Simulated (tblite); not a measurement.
Frequency calculation, with input and output: C6H11BFN

C6H11BFN, computed with GFN2-xTB harmonic vibrations, gas phase (tblite 0.8.0).

It belongs to a series of runs on one base structure; here: H on C replaced by allyl.

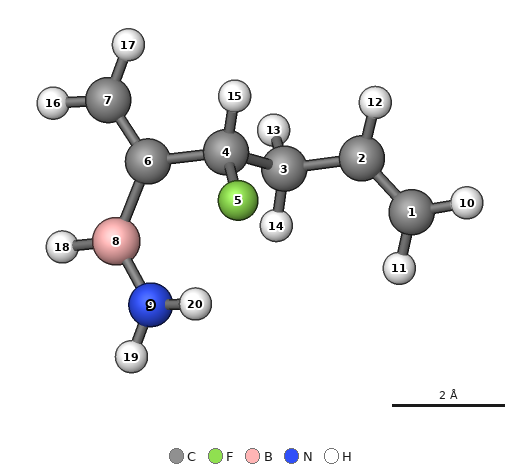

*The structure (ball-and-stick view, seen on its broad side; atoms are numbered from 1 in the order of the input).*

Bond lengths as drawn: B–C 1.58 Å, B–H 1.17 Å, B–N 1.38 Å, C–C 1.32 to 1.54 Å, C–F 1.39 Å, C–H 1.08 to 1.10 Å and H–N 1.01 Å.

**Results in brief**

| quantity | value |
| --- | --- |
| outcome | converged |
| total energy | −743.1227 eV |
| zero-point energy | 100.7290 kcal/mol |
| hardware | 1 CPU thread, shared host |
| wall time | 0.75 s |
| peak memory | 0.18 GiB |

**The input**
```
{"job": {"kind": "ir", "xc": "GFN2-xTB", "basis": "xTB"}, "charge": 0, "multiplicity": 1}
C     -2.922334     1.313899     0.537659
C     -2.339434     0.132004     0.479402
C     -1.083366    -0.150469    -0.282185
C      0.054604    -0.584355     0.652911
F      0.287630     0.436711     1.569901
C      1.306028    -0.891131    -0.134910
C      1.657204    -2.167466    -0.272996
B      2.137453     0.267259    -0.805147
N      1.936221     1.585534    -0.457271
H     -3.819672     1.482135     1.108086
H     -2.525185     2.166793     0.011645
H     -2.750583    -0.709707     1.021844
H     -1.247782    -0.967454    -0.989241
H     -0.765999     0.733347    -0.837506
H     -0.260673    -1.443845     1.260084
H      2.516669    -2.447623    -0.857240
H      1.111868    -2.980139     0.185776
H      2.941869     0.007828    -1.618103
H      2.461998     2.351950    -0.841803
H      1.298335     1.875406     0.266057
```

The first line tells a small driver script what to run in tblite; the rest is the geometry in Å.

Launched with:
```bash
OMP_NUM_THREADS=1 python <driver script> task.json out
```

**Log**
```
mode    cm-1     km/mol
  1      43.6      0.25
  2      52.7      1.29
  3      65.3      1.20
  4      87.0      6.19
  5     145.2      0.25
  6     198.9      6.56
  7     239.3      2.21
  8     328.6      2.05
  9     354.9      1.50
 10     399.8      0.05
 11     416.9      1.16
 12     456.4      2.03
 13     568.7      4.68
 14     626.6      9.27
 15     632.9      9.10
 16     664.3    222.74
 17     710.6      4.03
 18     753.4      9.27
 19     819.3     27.99
 20     868.9      9.55
 21     901.4     27.15
 22     907.6     19.91
 23     921.9     23.05
 24     932.4      2.66
 25     961.9      4.49
 26    1015.0     46.92
 27    1027.8     12.62
 28    1054.6     35.05
 29    1090.1     71.58
 30    1116.6      2.06
 31    1194.0      5.73
 32    1217.7      9.38
 33    1238.8      4.11
 34    1287.6      4.03
 35    1297.3     15.39
 36    1313.4      9.09
 37    1378.9    128.39
 38    1414.0      2.76
 39    1422.4     14.68
 40    1458.2      1.77
 41    1545.0    112.39
 42    1666.6     13.43
 43    1720.4     13.04
 44    2613.8    172.54
 45    2890.8     45.73
 46    2967.2     26.97
 47    2999.9     18.84
 48    3055.3     35.28
 49    3061.3     54.85
 50    3099.2     23.24
 51    3122.9     35.64
 52    3127.1     53.31
 53    3484.4      6.76
 54    3521.9      1.59
```

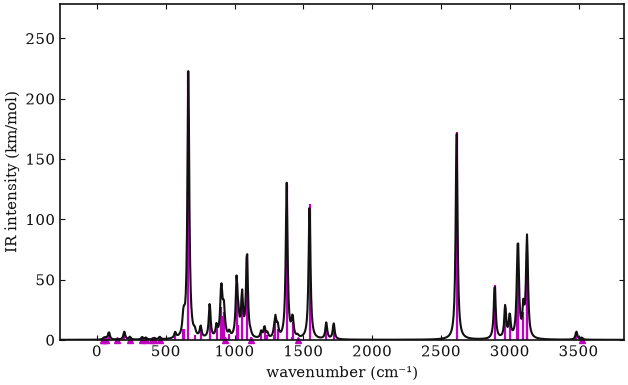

*Harmonic infrared spectrum, unscaled: sticks (degenerate modes added up, dark ones marked on the axis) with a Lorentzian envelope of 16 cm⁻¹ full width, scaled to the tallest stick.*

54 modes from 44 to 3522 cm⁻¹, none imaginary. The strongest line is at 664 cm⁻¹ (223 km/mol).

Hardware used: one thread of Arm Neoverse V1. The machine was shared with other jobs.
